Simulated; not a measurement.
# BClH3N: molecular dynamics, part 2 of 2

Aim: follow the molecule's vibrations and see whether its bonds hold. The start is relaxed first. Runs: 100 steps of 0.5 fs at constant energy, with velocities drawn for 300 K; 100 steps of 1 fs under a Nosé-Hoover thermostat at 1000 K; 100 steps of 0.5 fs at constant energy, with velocities drawn for 200 K. SMILES of the start: NBCl.

RKS PBE0/def2-SVP. Earlier steps stand in the parts before.

## Step 10: Snapshots as a file

Extended XYZ, with forces in eV/Å:

```xyz
6
time_fs=12.0 T=449 dE=0.2988
B    -0.014   -0.057   -0.076   -0.456   -0.102    1.179
H     0.120   -0.312    1.079   -0.380   -0.392    0.383
Cl    1.405    0.430   -0.853    2.061    0.563   -1.208
N    -1.202   -0.024   -0.755   -0.733    1.617   -2.603
H    -2.082    0.008   -0.301   -0.902   -0.375    0.712
H    -1.279    0.530   -1.664    0.411   -1.310    1.538
6
time_fs=25.0 T=457 dE=0.3301
B    -0.058   -0.079    0.027   -0.525    0.193   -1.782
H    -0.138   -0.526    1.146    0.430    0.235   -0.003
Cl    1.431    0.441   -0.880   -0.329   -0.361    0.872
N    -1.221    0.005   -0.775   -0.513   -1.273    4.951
H    -2.133   -0.134   -0.242    1.461    0.330   -1.798
H    -1.139    0.342   -1.679   -0.524    0.876   -2.239
6
time_fs=38.0 T=465 dE=0.3678
B    -0.088   -0.080   -0.004    1.310    0.335   -0.398
H     0.032   -0.480    1.128   -0.156    0.054   -0.109
Cl    1.453    0.441   -0.879   -0.977   -0.320    0.677
N    -1.263    0.036   -0.717    2.155    1.123   -3.455
H    -2.098   -0.421   -0.623   -2.712   -1.453    1.431
H    -1.201    0.176   -1.771    0.379    0.260    1.854
6
time_fs=50.0 T=697 dE=0.3067
B    -0.018   -0.045   -0.091   -2.114   -0.097    0.364
H     0.103   -0.377    1.058   -0.270   -0.280    0.053
Cl    1.444    0.430   -0.855    0.993    0.507   -0.839
N    -1.293    0.030   -0.734    0.182   -1.925    2.517
H    -2.092   -0.582   -0.324    1.792    1.863   -1.345
H    -1.307    0.343   -1.683   -0.584   -0.069   -0.749
6
time_fs=62.0 T=1017 dE=0.2140
B    -0.051   -0.018   -0.115    0.049   -0.618    0.077
H    -0.113   -0.528    0.966    0.475    0.132    0.427
Cl    1.459    0.432   -0.851    0.461    0.296   -0.243
N    -1.271   -0.008   -0.742   -2.115   -0.176    0.875
H    -2.025   -0.298   -0.085    0.598    0.265   -0.972
H    -1.657    0.343   -1.608    0.534    0.100   -0.165
6
time_fs=75.0 T=1122 dE=0.2880
B    -0.089   -0.077   -0.099    0.658    0.189    0.172
H     0.097   -0.437    1.043   -0.410   -0.054   -0.157
Cl    1.495    0.448   -0.859   -1.274   -0.336    0.027
N    -1.346   -0.047   -0.726    0.485    1.478   -1.232
H    -2.230    0.077   -0.261   -0.084   -0.619    0.853
H    -1.472    0.490   -1.602    0.625   -0.658    0.337
6
time_fs=88.0 T=1072 dE=0.4477
B    -0.083   -0.130   -0.074   -0.356    0.763    0.876
H    -0.010   -0.432    1.127    0.053   -0.057   -0.845
Cl    1.486    0.453   -0.868   -1.416   -0.653    0.368
N    -1.335    0.015   -0.723    0.064   -1.066    2.576
H    -2.315   -0.184   -0.298    2.666    0.534   -1.425
H    -1.165    0.294   -1.655   -1.012    0.479   -1.550
6
time_fs=100.0 T=802 dE=0.8020
B    -0.039   -0.075   -0.026    0.620   -0.205   -0.985
H    -0.103   -0.705    1.015    0.315    0.500   -0.090
Cl    1.420    0.434   -0.863    0.799    0.180    0.380
N    -1.199    0.076   -0.751   -0.089    1.300   -3.428
H    -1.847   -0.492   -0.385   -3.675   -2.520    2.457
H    -1.575    0.127   -1.753    2.030    0.745    1.665
```

On run 2: Against a set 1000 K the second half averages 867 K with a spread of 300 K. The conserved energy strays from its start by at most 7.08 meV/atom, 12 % of the mean kinetic energy, which is poor: the step of 1 fs is too long for the fastest motion. No bond forms or breaks.

## Step 11: Run 3

100 steps of 0.5 fs at constant energy, with velocities drawn for 200 K, from the relaxed start.

Contents of input.yaml:

```yaml
crystal:
  periodic: [false, false, false]
  atoms:
    - { symbol: B, position_ang: [-0.054043, -0.052888, -0.055965] }
    - { symbol: H, position_ang: [-0.003271, -0.428559, 1.086691] }
    - { symbol: Cl, position_ang: [1.445622, 0.436599, -0.862597] }
    - { symbol: "N", position_ang: [-1.256911, 0.001654, -0.742874] }
    - { symbol: H, position_ang: [-2.133038, -0.269287, -0.316854] }
    - { symbol: H, position_ang: [-1.33246, 0.312482, -1.703401] }
basis:
  gaussian: { orbitals: def2-SVP }
hamiltonian:
  xc: pbe0
md:
  timestep: 0.5
  n_steps: 100
  ensemble: nve
  temperature: 200.0
  initial_velocities: maxwell_boltzmann
  seed: 169961
```

Started as:

```sh
> dft run input.yaml --threads 1 --pin off --max-ram 2048MiB --backend cpu --events-out ev --progress --plain --runs-dir out
```

Log (excerpt; [...] marks lines left out):

```text
Warning: RAYON_NUM_THREADS=1 ignored (pool sized by the plan → 1); use --threads N
[...]
Functional definition: PBE0
[...]
658 factors; integrals over basis functions are off by at most 3.9e-4 eV
[...]
mean field -14727.81950619 eV, -541.2373839779 hartree, gradient 1.4e-5 eV, S^2 0.000000; 0 other end points of the search recorded, 0 dependent functions left out
[...]
reference -14727.81952612 eV, -541.2373847104 hartree; 16, 16 occupied and 45, 45 virtual orbitals, 658 factors
md step     0: t =     0.00 fs  T =   200.0 K  F+E_penalty+E_count = -14727.81950619 eV  E_kin = 0.103408 eV  conserved = -14727.71609819 eV  (22 SCF iters)
[...]
md step    12: t =     6.00 fs  T =    50.1 K  F+E_penalty+E_count = -14727.74032135 eV  E_kin = 0.025905 eV  conserved = -14727.71441600 eV  (23 SCF iters)
[...]
md step    24: t =    12.00 fs  T =    80.5 K  F+E_penalty+E_count = -14727.75604468 eV  E_kin = 0.041639 eV  conserved = -14727.71440542 eV  (22 SCF iters)
[...]
md step    36: t =    18.00 fs  T =   153.3 K  F+E_penalty+E_count = -14727.79528390 eV  E_kin = 0.079285 eV  conserved = -14727.71599871 eV  (22 SCF iters)
[...]
md step    48: t =    24.00 fs  T =    70.0 K  F+E_penalty+E_count = -14727.75039590 eV  E_kin = 0.036207 eV  conserved = -14727.71418858 eV  (24 SCF iters)
md step    49: t =    24.50 fs  T =    48.2 K  F+E_penalty+E_count = -14727.73866831 eV  E_kin = 0.024920 eV  conserved = -14727.71374792 eV  (21 SCF iters)
```

## Step 12: The output, continued: dynamics from the start

Output, continued (excerpt; [...] marks lines left out):

```text
md step    50: t =    25.00 fs  T =    59.4 K  F+E_penalty+E_count = -14727.74464323 eV  E_kin = 0.030705 eV  conserved = -14727.71393853 eV  (21 SCF iters)
[...]
md step    62: t =    31.00 fs  T =   138.1 K  F+E_penalty+E_count = -14727.78712652 eV  E_kin = 0.071415 eV  conserved = -14727.71571157 eV  (22 SCF iters)
[...]
md step    74: t =    37.00 fs  T =   107.1 K  F+E_penalty+E_count = -14727.76994182 eV  E_kin = 0.055376 eV  conserved = -14727.71456618 eV  (23 SCF iters)
[...]
md step    86: t =    43.00 fs  T =    35.3 K  F+E_penalty+E_count = -14727.73228922 eV  E_kin = 0.018229 eV  conserved = -14727.71406063 eV  (20 SCF iters)
[...]
md step    98: t =    49.00 fs  T =   180.6 K  F+E_penalty+E_count = -14727.80927963 eV  E_kin = 0.093384 eV  conserved = -14727.71589612 eV  (22 SCF iters)
[...]
md step    99: t =    49.50 fs  T =   168.1 K  F+E_penalty+E_count = -14727.80262640 eV  E_kin = 0.086894 eV  conserved = -14727.71573275 eV  (23 SCF iters)
[...]
md step   100: t =    50.00 fs  T =   130.0 K  F+E_penalty+E_count = -14727.78240429 eV  E_kin = 0.067209 eV  conserved = -14727.71519519 eV  (23 SCF iters)
Total energy: -14727.78242433 eV, -541.2360212445 hartree
Atom 0 at    -0.048559    -0.044091    -0.053281 Å, force    -0.292267    -0.246652    -0.049235 eV/Å
Atom 1 at     0.016351    -0.461157     1.075718 Å, force    -0.055622     0.092158     0.016090 eV/Å
Atom 2 at     1.443214     0.435020    -0.862252 Å, force     0.144266     0.108988    -0.083691 eV/Å
Atom 3 at    -1.257848     0.004446    -0.739559 Å, force     0.857589     0.642790    -1.622992 eV/Å
Atom 4 at    -2.121714    -0.298706    -0.356617 Å, force    -0.782352    -0.280438     0.459301 eV/Å
Atom 5 at    -1.324515     0.296902    -1.739626 Å, force     0.128386    -0.316845     1.280527 eV/Å
Dipole moment:    -0.557554    -0.054031    -0.136425 e Å
```

Wall time 50 s (1 thread of AMD EPYC 9R45 (Zen 5), shared host); peak memory 0.13 GiB.

## Step 13: Frames and traces

The trajectory, every 6 steps (energies from step 0):

| time (fs) | T (K) | potential energy change (meV/atom) | total energy change (meV/atom) |
| --- | --- | --- | --- |
| 0.0 | 200 | 0.0 | 0.00 |
| 3.0 | 67 | 11.7 | 0.30 |
| 6.0 | 50 | 13.2 | 0.28 |
| 9.0 | 161 | 3.4 | 0.01 |
| 12.0 | 81 | 10.6 | 0.28 |
| 15.0 | 70 | 11.5 | 0.29 |
| 18.0 | 153 | 4.0 | 0.02 |
| 21.0 | 75 | 11.0 | 0.25 |
| 24.0 | 70 | 11.5 | 0.32 |
| 27.0 | 165 | 3.1 | 0.03 |
| 30.0 | 65 | 11.8 | 0.24 |
| 33.0 | 44 | 13.8 | 0.34 |
| 36.0 | 187 | 1.1 | 0.02 |
| 39.0 | 110 | 8.0 | 0.21 |
| 42.0 | 26 | 15.4 | 0.36 |
| 45.0 | 143 | 5.0 | 0.05 |
| 48.0 | 121 | 7.0 | 0.17 |
| 50.0 | 130 | 6.2 | 0.15 |

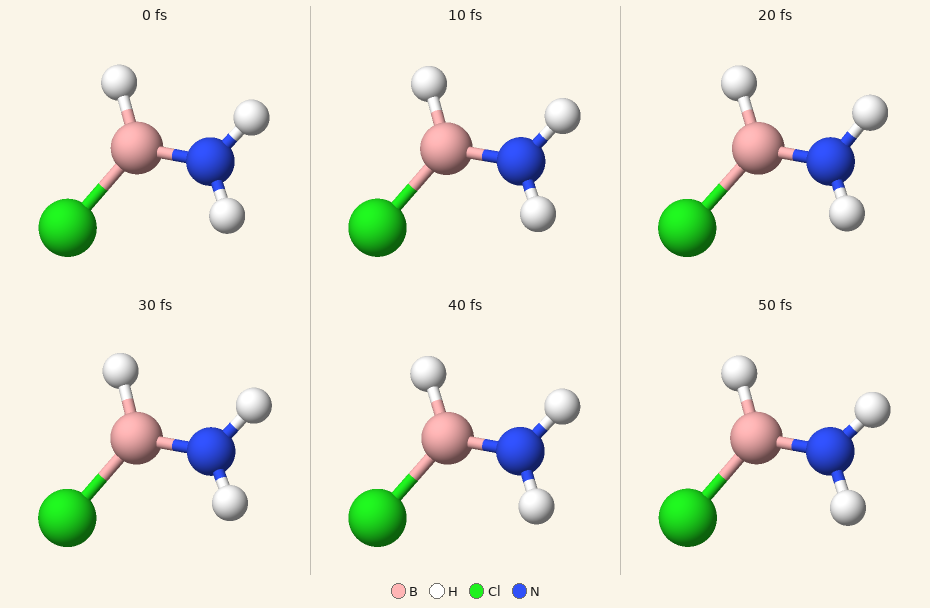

The system at six times, viewed from a chosen angle. Sticks join atoms within a bonding distance in each frame.

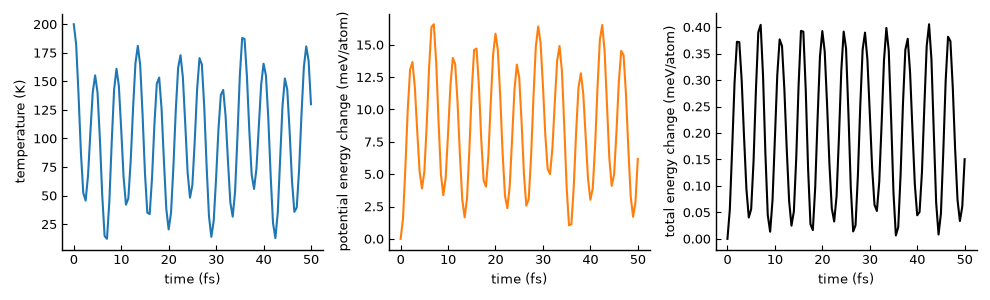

Time series of the run, each on its own scale.

## Step 14: Frames from the trajectory

Extended XYZ, with forces in eV/Å:

```xyz
6
time_fs=6.0 T=50 dE=0.0792
B    -0.037   -0.046   -0.058   -1.194   -0.247   -0.226
H     0.009   -0.450    1.077    0.008    0.086   -0.009
Cl    1.446    0.436   -0.861    0.238    0.104   -0.173
N    -1.270   -0.005   -0.741    2.066    0.937   -1.839
H    -2.139   -0.223   -0.349   -1.438   -0.511    0.950
H    -1.367    0.314   -1.733    0.321   -0.369    1.298
6
time_fs=12.5 T=127 dE=0.0390
B    -0.054   -0.046   -0.067   -0.085   -0.207    0.152
H     0.021   -0.443    1.068   -0.084    0.058    0.045
Cl    1.449    0.437   -0.860    0.032    0.052   -0.141
N    -1.265   -0.006   -0.743   -1.039   -0.397    1.324
H    -2.175   -0.227   -0.278    1.307    0.244   -0.665
H    -1.341    0.305   -1.688   -0.132    0.249   -0.715
6
time_fs=19.0 T=81 dE=0.0631
B    -0.073   -0.054   -0.070    1.211    0.056    0.450
H     0.003   -0.415    1.075   -0.082   -0.033    0.041
Cl    1.453    0.438   -0.861   -0.261   -0.073    0.015
N    -1.260   -0.004   -0.742   -1.581   -0.670    1.657
H    -2.142   -0.243   -0.241    1.015    0.311   -0.860
H    -1.338    0.312   -1.672   -0.302    0.409   -1.302
6
time_fs=25.0 T=59 dE=0.0749
B    -0.058   -0.059   -0.062   -0.005    0.241   -0.135
H    -0.040   -0.400    1.094    0.102   -0.070   -0.036
Cl    1.453    0.438   -0.862   -0.211   -0.111    0.098
N    -1.269   -0.004   -0.739    1.696    0.966   -2.212
H    -2.101   -0.245   -0.302   -1.887   -0.557    0.978
H    -1.391    0.331   -1.722    0.304   -0.469    1.307
6
time_fs=31.0 T=138 dE=0.0324
B    -0.043   -0.057   -0.056   -1.074    0.160   -0.387
H    -0.048   -0.406    1.100    0.188   -0.043   -0.083
Cl    1.452    0.438   -0.863   -0.041   -0.054    0.054
N    -1.272    0.001   -0.745   -0.060   -0.206    0.464
H    -2.162   -0.280   -0.313    0.745    0.187   -0.162
H    -1.398    0.318   -1.702    0.243   -0.044    0.113
6
time_fs=37.5 T=68 dE=0.0702
B    -0.058   -0.050   -0.061    0.083   -0.051    0.127
H     0.003   -0.429    1.081   -0.034    0.006   -0.027
Cl    1.450    0.436   -0.862   -0.090    0.013   -0.020
N    -1.263    0.004   -0.743   -1.173   -1.064    2.433
H    -2.163   -0.312   -0.297    1.451    0.556   -0.761
H    -1.334    0.298   -1.673   -0.237    0.540   -1.751
6
time_fs=44.0 T=129 dE=0.0373
B    -0.069   -0.043   -0.064    1.177   -0.184    0.439
H     0.042   -0.451    1.059   -0.200    0.023    0.142
Cl    1.447    0.435   -0.862   -0.100    0.073   -0.075
N    -1.256    0.003   -0.735    0.166    0.473   -1.317
H    -2.106   -0.305   -0.327   -0.887   -0.243    0.291
H    -1.298    0.298   -1.715   -0.156   -0.141    0.520
6
time_fs=50.0 T=130 dE=0.0371
B    -0.049   -0.044   -0.053   -0.292   -0.247   -0.049
H     0.016   -0.461    1.076   -0.056    0.092    0.016
Cl    1.443    0.435   -0.862    0.144    0.109   -0.084
N    -1.258    0.004   -0.740    0.858    0.643   -1.623
H    -2.122   -0.299   -0.357   -0.782   -0.280    0.459
H    -1.325    0.297   -1.740    0.128   -0.317    1.280
```

On run 3: The temperature starts at 200 K and averages 102 K in the second half, where it ranges from 13 to 188 K; a mean near half the start is what vibrations about a minimum give, since they share energy equally between motion and strain. The total energy strays from its start by at most 0.41 meV/atom, 4.6 % of the mean kinetic energy, fair for a step of 0.5 fs. The bonds all hold.

## Step 15: Summary of results

This closing draws on all 2 parts.

| quantity | value |
| --- | --- |
| relaxation of the start | 6 moves, 1.430 eV lower |
| run 1: length | 100 steps of 0.5 fs |
| run 1: temperature, first and last step | 300 and 194 K |
| run 1: temperature, second half | mean 152 K, from 89 to 224 K |
| run 1: potential energy, second half | +13 meV/atom from this run's first step |
| run 1: largest change of the total energy | 0.26 meV/atom |
| run 1: bonds formed or broken | 0 |
| run 2: length | 100 steps of 1 fs |
| run 2: temperature, first and last step | 1000 and 802 K |
| run 2: temperature, second half | mean 867 K, from 370 to 1701 K |
| run 2: potential energy, second half | +74 meV/atom from this run's first step |
| run 2: largest change of the conserved energy | 7.08 meV/atom |
| run 2: bonds formed or broken | 0 |
| run 3: length | 100 steps of 0.5 fs |
| run 3: temperature, first and last step | 200 and 130 K |
| run 3: temperature, second half | mean 102 K, from 13 to 188 K |
| run 3: potential energy, second half | +9 meV/atom from this run's first step |
| run 3: largest change of the total energy | 0.41 meV/atom |
| run 3: bonds formed or broken | 0 |

What this shows: Mean temperatures of the second halves: 152 K, 867 K, 102 K. No bond formed or broke in any run. A run of 50 fs with 6 atoms shows the motion but fixes no equilibrium value. The nuclei move classically, without zero-point motion, which matters most for hydrogen.
